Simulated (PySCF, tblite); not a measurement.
# C₂H₆O₃S: bond homolysis, part 3 of 4

tblite 0.8.0 and PySCF 2.14.0. Atoms count from 0. The steps go on from the part before.

### 17 Geometry optimisation at PBE0-D3(BJ)/def2-SVP

This step treats C2H5O3S radical, labelled `CCS([O])(=O)=O` (the label fixes atoms and charge, not where charge and spin sit).

Job settings and geometry (Å):

```
{"job": {"xc": "PBE0", "basis": "def2-SVP", "d3": "d3bj", "grid": 1, "kind": "geom"}, "charge": 0, "multiplicity": 2}
C      1.354116    -0.034214    -0.587952
C      0.449535    -0.637897     0.418514
S     -1.074129     0.550847     0.447891
O     -0.434418     1.784759     0.808794
O     -1.826438    -0.125279     1.473256
O     -1.533740     0.410548    -0.905574
H      0.864874     0.025638    -1.557739
H      1.663082     0.961922    -0.279388
H      2.248034    -0.657750    -0.691950
H     -0.012049    -1.579587     0.147735
H      0.779997    -0.597656     1.449087
```

Output:

```text
step   0  E = -702.10790161  max force = 0.034856
step   1  E = -702.11518073  max force = 0.008425
step   2  E = -702.11590046  max force = 0.004496
step   3  E = -702.11628928  max force = 0.003078
step   4  E = -702.11634437  max force = 0.001227
step   5  E = -702.11635160  max force = 0.000578
step   6  E = -702.11635307  max force = 0.000811
step   7  E = -702.11636124  max force = 0.000570
step   8  E = -702.11636885  max force = 0.000435
optimisation converged
```

Run time: 2.6 min. Hardware: 1 thread of Intel Xeon at 2.50GHz, shared host.

The steps of the relaxation:

```csv
step,energy from step 0 (eV),largest force component (eV/Å)
0,0.0000,1.7924
1,-0.1981,0.4332
2,-0.2177,0.2312
3,-0.2282,0.1583
4,-0.2297,0.0631
5,-0.2299,0.0297
6,-0.2300,0.0417
7,-0.2302,0.0293
8,-0.2304,0.0224
```

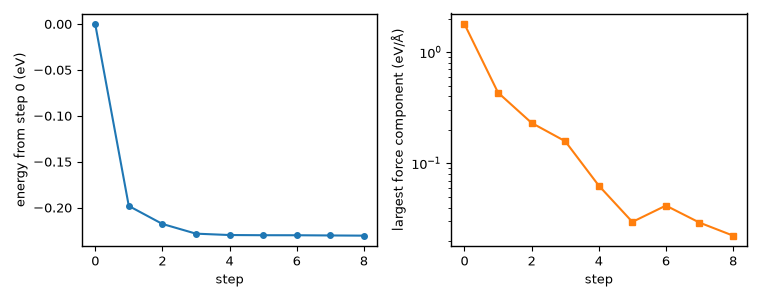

Energy and force, step by step.

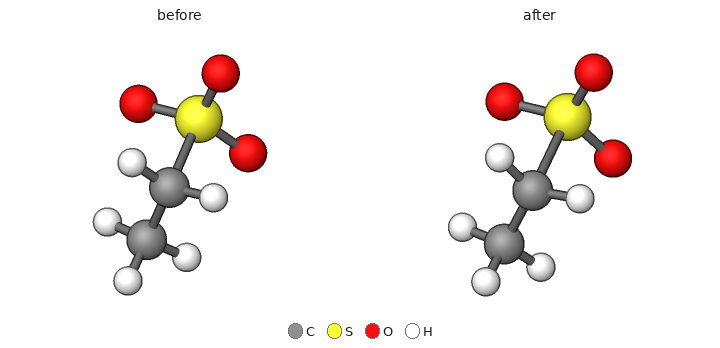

The geometry before (left) and after (right).

Distances of close pairs at the start and the end, largest changes first:

| bond | before (Å) | after (Å) | change (Å) |
| --- | --- | --- | --- |
| C1–S2 | 1.933 | 2.168 | +0.235 |
| S2–O5 | 1.436 | 1.459 | +0.022 |
| S2–O3 | 1.436 | 1.458 | +0.022 |
| S2–O4 | 1.440 | 1.457 | +0.017 |
| C0–H8 | 1.095 | 1.108 | +0.013 |
| C1–H10 | 1.083 | 1.096 | +0.013 |
| C1–H9 | 1.083 | 1.096 | +0.013 |
| C0–H7 | 1.088 | 1.099 | +0.011 |

The final coordinates are the input of the step that follows.

```
                         at the end point                value
  point group (found at 0.08 Å tolerance)                   Cs
rotational constants (GHz, main isotopes)  4.541, 2.348, 2.302
                        dipole moment (D)                 4.30
                                     ⟨S²⟩                0.755
```

### 18 Single point (C₂H₅O₃S radical, O=S(=O)=O.[CH2]C): wB97X-D3(BJ)/def2-TZVP

Geometry: PBE0-D3(BJ)/def2-SVP.

Job settings and geometry (Å):

```
{"job": {"kind": "sp", "xc": "wB97X", "basis": "def2-TZVP", "d3": "d3bj", "grid": 2}, "charge": 0, "multiplicity": 2}
C      1.417032    -0.207319    -0.617426
C      0.475987    -0.654718     0.428810
S     -1.168411     0.757528     0.456358
O     -0.385152     1.954930     0.736987
O     -1.896530     0.128651     1.551007
O     -1.627386     0.535105    -0.910264
H      0.949702    -0.201786    -1.611687
H      1.831900     0.785074    -0.393781
H      2.259189    -0.927093    -0.644464
H     -0.143977    -1.538012     0.235775
H      0.759590    -0.520087     1.479125
```

Output:

```text
coarse grid: 10160 points
cycle   1  E = -702.9168761019  dE =  1.461e+00  |g| = 8.782e-01  |ddm| = 2.050e+00
cycle   2  E = -702.7656898532  dE =  1.512e-01  |g| = 1.171e+00  |ddm| = 1.152e+00
cycle   3  E = -703.2124574541  dE = -4.468e-01  |g| = 3.763e-02  |ddm| = 6.016e-01
cycle   4  E = -703.2136313988  dE = -1.174e-03  |g| = 1.442e-02  |ddm| = 5.372e-02
cycle   5  E = -703.2138851098  dE = -2.537e-04  |g| = 7.118e-03  |ddm| = 2.125e-02
cycle   6  E = -703.2139552986  dE = -7.019e-05  |g| = 3.367e-03  |ddm| = 1.192e-02
cycle   7  E = -703.2139687914  dE = -1.349e-05  |g| = 2.588e-03  |ddm| = 5.767e-03
cycle   8  E = -703.2139731306  dE = -4.339e-06  |g| = 5.896e-04  |ddm| = 2.776e-03
final grid: 94648 points
cycle   9  E = -703.2204548787  dE = -4.159e-05  |g| = 4.185e-03  |ddm| = 1.721e-02
cycle  10  E = -703.2204554546  dE = -5.758e-07  |g| = 4.150e-03  |ddm| = 4.433e-03
cycle  11  E = -703.2204609272  dE = -5.473e-06  |g| = 6.113e-04  |ddm| = 2.171e-03
cycle  12  E = -703.2204610894  dE = -1.622e-07  |g| = 1.978e-04  |ddm| = 5.454e-04
cycle  13  E = -703.2204611348  dE = -4.537e-08  |g| = 1.082e-04  |ddm| = 3.150e-04
cycle  14  E = -703.2204611460  dE = -1.120e-08  |g| = 6.252e-05  |ddm| = 1.426e-04
cycle  15  E = -703.2204611521  dE = -6.114e-09  |g| = 2.188e-05  |ddm| = 1.464e-04
converged SCF energy = -703.2204611521
```

It took 58 s on 1 thread of Intel Xeon at 2.50GHz, shared host; peak memory 0.79 GiB.

### 19 Optimising the geometry with GFN2-xTB

This step treats C₂H₅O₂S radical, labelled `CC[S@]([O])=O` (the label fixes atoms and charge, not where charge and spin sit).

Job settings and geometry (Å):

```
{"job": {"kind": "relax", "xc": "GFN2-xTB", "basis": "xTB"}, "charge": 0, "multiplicity": 2}
C      1.423500    -0.050300    -0.613400
C      0.400100    -0.562000     0.378100
S     -0.989600     0.487500     0.604100
O     -0.549500     1.864700     0.784400
O     -1.962800    -0.144000     1.507700
H      0.946000     0.017800    -1.617500
H      1.755000     0.963100    -0.330500
H      2.287500    -0.706600    -0.655300
H      0.010800    -1.565200     0.142100
H      0.819200    -0.635000     1.423400
```

Output:

```text
step      E/eV     max force
  0    -493.56782    3.499
  1    -493.82295    1.886
  2    -493.91705    0.704
  3    -493.94536    0.353
  4    -493.95238    0.235
  5    -493.95575    0.143
  6    -493.95766    0.099
  7    -493.95866    0.120
  8    -493.95963    0.112
  9    -493.96036    0.082
 10    -493.96076    0.049
 11    -493.96096    0.032
 12    -493.96110    0.029
 13    -493.96122    0.036
 14    -493.96138    0.039
 15    -493.96162    0.048
 16    -493.96193    0.062
 17    -493.96225    0.061
 18    -493.96249    0.054
 19    -493.96271    0.052
 20    -493.96297    0.049
 21    -493.96326    0.057
 22    -493.96348    0.043
 23    -493.96362    0.037
 24    -493.96375    0.038
 25    -493.96386    0.028
 26    -493.96394    0.025
 27    -493.96401    0.022
 28    -493.96407    0.029
 29    -493.96415    0.031
 30    -493.96426    0.032
 31    -493.96434    0.026
 32    -493.96440    0.022
 33    -493.96446    0.022
 34    -493.96454    0.030
 35    -493.96466    0.038
 36    -493.96480    0.038
 37    -493.96491    0.032
 38    -493.96500    0.028
 39    -493.96508    0.024
 40    -493.96514    0.020
 41    -493.96519    0.013
 42    -493.96521    0.011
 43    -493.96523    0.012
 44    -493.96525    0.009
```

Step by step: (not every step is listed)

| step | energy from step 0 (eV) | largest force (eV/Å) |
| --- | --- | --- |
| 0 | 0.0000 | 3.4991 |
| 1 | -0.2551 | 1.8862 |
| 2 | -0.3492 | 0.7040 |
| 3 | -0.3775 | 0.3530 |
| 4 | -0.3846 | 0.2348 |
| 5 | -0.3879 | 0.1434 |
| 6 | -0.3898 | 0.0994 |
| 7 | -0.3908 | 0.1202 |
| 8 | -0.3918 | 0.1120 |
| 11 | -0.3931 | 0.0320 |
| 14 | -0.3936 | 0.0386 |
| 17 | -0.3944 | 0.0608 |
| 20 | -0.3952 | 0.0495 |
| 23 | -0.3958 | 0.0370 |
| 26 | -0.3961 | 0.0252 |
| 29 | -0.3963 | 0.0314 |
| 32 | -0.3966 | 0.0218 |
| 35 | -0.3968 | 0.0380 |
| 38 | -0.3972 | 0.0277 |
| 39 | -0.3973 | 0.0241 |
| 40 | -0.3973 | 0.0201 |
| 41 | -0.3974 | 0.0132 |
| 42 | -0.3974 | 0.0108 |
| 43 | -0.3974 | 0.0118 |
| 44 | -0.3974 | 0.0092 |

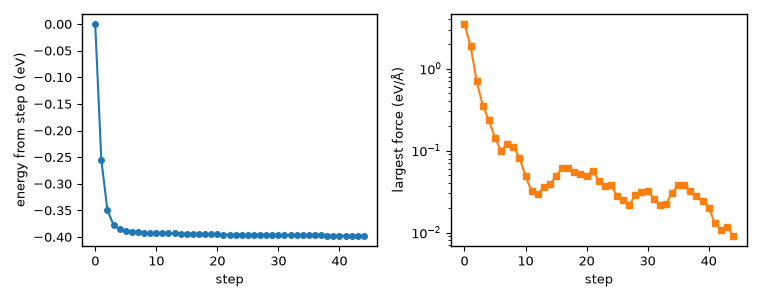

Energy and largest force along the relaxation.

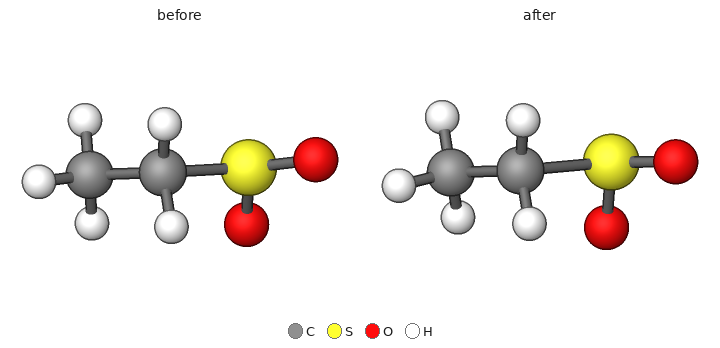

Before and after, at one scale.

Distances of close pairs at the start and the end, largest changes first:

```
 bond  before (Å)  after (Å)  change (Å)
C1–S2       1.756      1.928      +0.172
C1–H9       1.129      1.087      -0.041
C0–H5       1.114      1.088      -0.026
S2–O4       1.471      1.453      -0.017
C1–H8       1.102      1.085      -0.016
C0–H6       1.103      1.088      -0.015
C0–C1       1.514      1.501      -0.013
C0–H7       1.086      1.090      +0.004
```

The final coordinates are the input of the step that follows.

### 20 Vibrational analysis with GFN2-xTB

Job settings and geometry (Å):

```
{"job": {"kind": "ir", "xc": "GFN2-xTB", "basis": "xTB"}, "charge": 0, "multiplicity": 2}
C      1.399875    -0.053857    -0.611177
C      0.441734    -0.634173     0.387220
S     -1.070197     0.553153     0.530092
O     -0.498868     1.845270     0.872848
O     -1.932729    -0.061594     1.525464
H      0.984854    -0.079675    -1.616135
H      1.626917     0.977810    -0.349955
H      2.333289    -0.616809    -0.612838
H      0.015976    -1.590027     0.099126
H      0.839381    -0.670132     1.398472
```

Output:

```text
mode    cm-1     km/mol
  1      75.7      3.02
  2     173.3      1.45
  3     192.7      2.55
  4     306.6      6.82
  5     322.1     21.21
  6     460.1     57.67
  7     528.8     43.71
  8     753.5     13.47
  9     912.1      2.77
 10     970.7     11.23
 11    1065.1    143.66
 12    1099.8     15.86
 13    1138.7     70.68
 14    1163.9    280.25
 15    1194.8      7.07
 16    1392.7     14.25
 17    1423.8      3.59
 18    1468.8     10.31
 19    1478.5      9.10
 20    3008.4      7.09
 21    3020.6      2.74
 22    3038.0      1.28
 23    3044.7     11.49
 24    3051.3     15.19
ZPE 187.123  H(298)-E 206.347  G(298)-E 106.825 kJ/mol  S 333.80 J/(mol K)
```

The strongest bands and the atoms that carry them (share of the mass-weighted mode):

```
cm⁻¹  km/mol                               atoms
 322    21.2  O3 31 %, S2 28 %, C1 16 %, H9 10 %
 460    57.7  O3 29 %, O4 28 %, S2 26 %, C1 13 %
 529    43.7                    C1 41 %, S2 35 %
1065   143.7           O3 38 %, O4 37 %, S2 22 %
1100    15.9                    C1 44 %, C0 34 %
1139    70.7  H8 26 %, H9 25 %, C1 17 %, H7 10 %
1164   280.2           S2 38 %, O4 27 %, O3 24 %
3051    15.2           H8 50 %, H6 21 %, H5 14 %
```

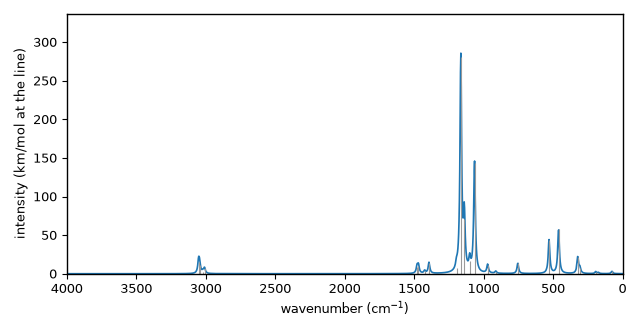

The infrared spectrum from these modes, unscaled. Lines are broadened to a width of 14 cm⁻¹ (Lorentzian).

### 21 Geometry optimisation at PBE0-D3(BJ)/def2-SVP

This step treats C₂H₅O₂S radical, labelled `CC[S@]([O])=O` (the label fixes atoms and charge, not where charge and spin sit).

The job, as its differences from that of step 20:

```diff
@@ -1,2 +1,2 @@
-{"job": {"kind": "ir", "xc": "GFN2-xTB", "basis": "xTB"}, "charge": 0, "multiplicity": 2}
+{"job": {"xc": "PBE0", "basis": "def2-SVP", "d3": "d3bj", "grid": 1, "kind": "geom"}, "charge": 0, "multiplicity": 2}
 C      1.399875    -0.053857    -0.611177
```

Output:

```text
step   0  E = -627.08310168  max force = 0.029648
step   1  E = -627.08749094  max force = 0.010997
step   2  E = -627.08831739  max force = 0.009327
step   3  E = -627.08870374  max force = 0.002840
step   4  E = -627.08875527  max force = 0.000786
step   5  E = -627.08876803  max force = 0.000590
step   6  E = -627.08877703  max force = 0.000547
step   7  E = -627.08878346  max force = 0.000188
optimisation converged
```

Run time: 1.7 min. Hardware: 1 thread of Intel Xeon at 2.50GHz, shared host.

Relaxation path:

```csv
step,energy from step 0 (eV),largest force component (eV/Å)
0,0.0000,1.5246
1,-0.1194,0.5655
2,-0.1419,0.4796
3,-0.1524,0.1460
4,-0.1538,0.0404
5,-0.1542,0.0303
6,-0.1544,0.0281
7,-0.1546,0.0097
```

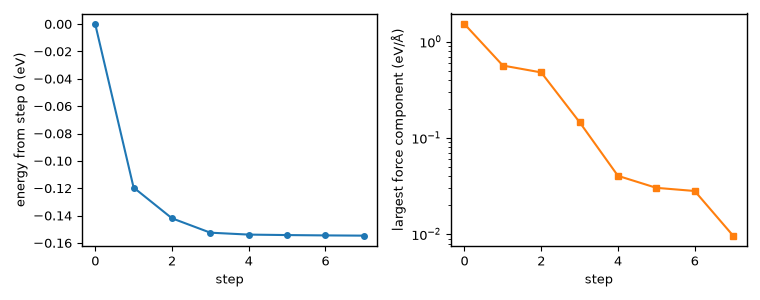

Energy and force, step by step.

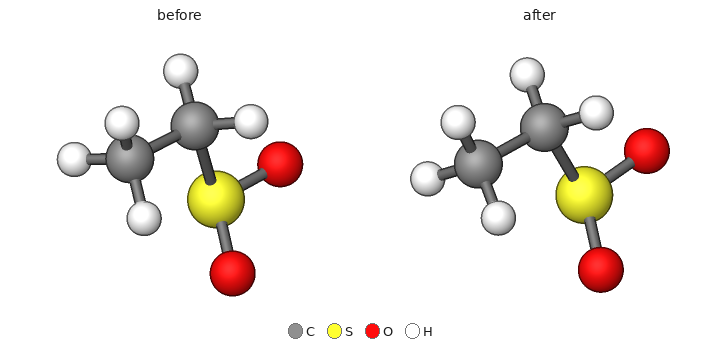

Before and after, at one scale.

Close pairs (by a distance rule), those that changed most:

| bond | before (Å) | after (Å) | change (Å) |
| --- | --- | --- | --- |
| C1–S2 | 1.928 | 1.834 | -0.093 |
| S2–O3 | 1.454 | 1.479 | +0.026 |
| S2–O4 | 1.453 | 1.478 | +0.024 |
| C1–H9 | 1.087 | 1.102 | +0.014 |
| C1–H8 | 1.085 | 1.099 | +0.014 |
| C0–H5 | 1.088 | 1.100 | +0.013 |
| C0–H6 | 1.088 | 1.099 | +0.011 |
| C0–H7 | 1.090 | 1.100 | +0.010 |

Final coordinates:

| atom | x (Å) | y (Å) | z (Å) |
| --- | --- | --- | --- |
| C0 | 1.3209 | 0.0346 | -0.7107 |
| C1 | 0.4132 | -0.6085 | 0.3090 |
| S2 | -0.9725 | 0.4909 | 0.7944 |
| O3 | -0.3685 | 1.7962 | 1.1402 |
| O4 | -1.7733 | -0.2745 | 1.7724 |
| H5 | 0.7919 | 0.2435 | -1.6523 |
| H6 | 1.7308 | 0.9786 | -0.3260 |
| H7 | 2.1582 | -0.6423 | -0.9372 |
| H8 | -0.0757 | -1.5311 | -0.0354 |
| H9 | 0.9123 | -0.8144 | 1.2694 |

```csv
at the end point,value
point group (found at 0.08 Å tolerance),C1
"rotational constants (GHz, main isotopes)","7.735, 3.206, 2.438"
dipole moment (D),3.98
⟨S²⟩,0.756
```

### 22 Optimising the geometry at PBE0-D3(BJ)/def2-SVP

This step treats HO radical, labelled `[OH]` (the label fixes atoms and charge, not where charge and spin sit).

Job settings and geometry (Å):

```
{"job": {"xc": "PBE0", "basis": "def2-SVP", "d3": "d3bj", "grid": 1, "kind": "geom"}, "charge": 0, "multiplicity": 2}
O     -1.646547     0.424044    -0.898366
H     -2.464180    -0.083110    -0.850682
```

Output:

```text
step   0  E = -75.58765632  max force = 0.011072
step   1  E = -75.58781737  max force = 0.001597
step   2  E = -75.58782058  max force = 0.000096
optimisation converged
```

It took 1.1 s on 1 thread of Intel Xeon at 2.50GHz, shared host.

Along the way:

| step | energy from step 0 (eV) | largest force component (eV/Å) |
| --- | --- | --- |
| 0 | 0.0000 | 0.5693 |
| 1 | -0.0044 | 0.0821 |
| 2 | -0.0045 | 0.0049 |

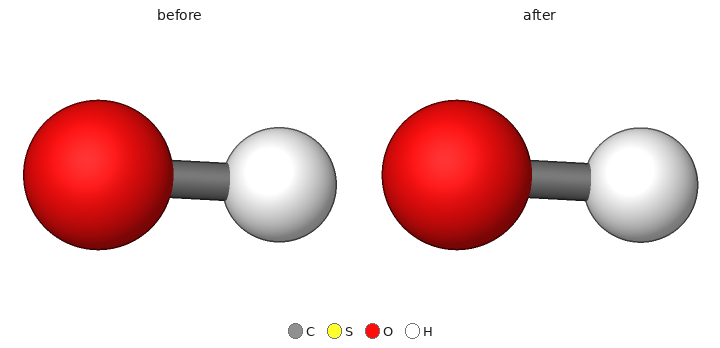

The geometry before (left) and after (right).

The bond:

| bond | before (Å) | after (Å) | change (Å) |
| --- | --- | --- | --- |
| O0–H1 | 0.963 | 0.976 | +0.013 |

Final coordinates:

```csv
atom,x (Å),y (Å),z (Å)
O0,-1.63933,0.42524,-0.89386
H1,-2.47138,-0.08433,-0.85519
```

| at the end point | value |
| --- | --- |
| point group (found at 0.08 Å tolerance) | Cinfv |
| rotational constants (GHz, main isotopes) | 559.1, 559.1 |
| dipole moment (D) | 1.74 |
| ⟨S²⟩ | 0.752 |

### 23 Single point (C₂H₅O₂S radical): wB97X-D3(BJ)/def2-TZVP

Geometry: PBE0-D3(BJ)/def2-SVP.

Job settings and geometry (Å):

```
{"job": {"kind": "sp", "xc": "wB97X", "basis": "def2-TZVP", "d3": "d3bj", "grid": 2}, "charge": 0, "multiplicity": 2}
C      1.320932     0.034562    -0.710656
C      0.413249    -0.608485     0.308966
S     -0.972528     0.490900     0.794368
O     -0.368519     1.796219     1.140209
O     -1.773307    -0.274523     1.772440
H      0.791888     0.243508    -1.652307
H      1.730844     0.978609    -0.325965
H      2.158193    -0.642256    -0.937234
H     -0.075683    -1.531102    -0.035412
H      0.912271    -0.814381     1.269359
```

Output:

```text
coarse grid: 9072 points
cycle   1  E = -627.7735379608  dE =  1.037e+00  |g| = 7.383e-01  |ddm| = 1.856e+00
cycle   2  E = -627.6020659119  dE =  1.715e-01  |g| = 1.060e+00  |ddm| = 1.073e+00
cycle   3  E = -627.9922606828  dE = -3.902e-01  |g| = 3.753e-02  |ddm| = 6.121e-01
cycle   4  E = -627.9934404317  dE = -1.180e-03  |g| = 1.698e-02  |ddm| = 5.374e-02
cycle   5  E = -627.9937101471  dE = -2.697e-04  |g| = 6.889e-03  |ddm| = 2.279e-02
cycle   6  E = -627.9937741349  dE = -6.399e-05  |g| = 3.952e-03  |ddm| = 1.075e-02
cycle   7  E = -627.9937939218  dE = -1.979e-05  |g| = 2.640e-03  |ddm| = 6.535e-03
cycle   8  E = -627.9938009107  dE = -6.989e-06  |g| = 1.096e-03  |ddm| = 3.547e-03
final grid: 83440 points
cycle   9  E = -627.9972215449  dE = -3.359e-05  |g| = 3.919e-03  |ddm| = 1.497e-02
cycle  10  E = -627.9972202543  dE =  1.291e-06  |g| = 4.640e-03  |ddm| = 4.604e-03
cycle  11  E = -627.9972274649  dE = -7.211e-06  |g| = 5.825e-04  |ddm| = 2.640e-03
cycle  12  E = -627.9972277418  dE = -2.770e-07  |g| = 3.174e-04  |ddm| = 6.658e-04
cycle  13  E = -627.9972279059  dE = -1.641e-07  |g| = 2.205e-04  |ddm| = 5.188e-04
cycle  14  E = -627.9972279933  dE = -8.741e-08  |g| = 1.109e-04  |ddm| = 3.997e-04
cycle  15  E = -627.9972280478  dE = -5.452e-08  |g| = 3.528e-05  |ddm| = 5.410e-04
cycle  16  E = -627.9972280509  dE = -3.126e-09  |g| = 1.477e-05  |ddm| = 1.102e-04
converged SCF energy = -627.9972280509
```

It took 41 s on 1 thread of Intel Xeon at 2.50GHz, shared host; peak memory 0.74 GiB.

### 24 Single point (HO radical): wB97X-D3(BJ)/def2-TZVP

Geometry: PBE0-D3(BJ)/def2-SVP.

Job settings and geometry (Å):

```
{"job": {"kind": "sp", "xc": "wB97X", "basis": "def2-TZVP", "d3": "d3bj", "grid": 2}, "charge": 0, "multiplicity": 2}
O     -1.639331     0.425244    -0.893864
H     -2.471381    -0.084327    -0.855194
```

Output:

```text
coarse grid: 1712 points
cycle   1  E = -75.7557721942  dE = -2.166e-01  |g| = 2.102e-01  |ddm| = 6.311e-01
cycle   2  E = -75.7681623476  dE = -1.239e-02  |g| = 1.373e-01  |ddm| = 1.997e-01
cycle   3  E = -75.7741248033  dE = -5.962e-03  |g| = 2.266e-02  |ddm| = 6.957e-02
cycle   4  E = -75.7743240329  dE = -1.992e-04  |g| = 4.652e-03  |ddm| = 1.380e-02
cycle   5  E = -75.7743437289  dE = -1.970e-05  |g| = 1.314e-03  |ddm| = 5.272e-03
cycle   6  E = -75.7743461613  dE = -2.432e-06  |g| = 3.093e-04  |ddm| = 2.123e-03
final grid: 16584 points
cycle   7  E = -75.7763789432  dE = -8.243e-06  |g| = 1.187e-03  |ddm| = 3.506e-03
cycle   8  E = -75.7763791558  dE = -2.125e-07  |g| = 7.994e-04  |ddm| = 7.949e-04
cycle   9  E = -75.7763793547  dE = -1.989e-07  |g| = 1.026e-04  |ddm| = 4.086e-04
cycle  10  E = -75.7763793615  dE = -6.761e-09  |g| = 2.087e-05  |ddm| = 8.516e-05
converged SCF energy = -75.7763793615
```

It took 0.66 s on 1 thread of Intel Xeon at 2.50GHz, shared host.

(Continued in part 4 of 4.)
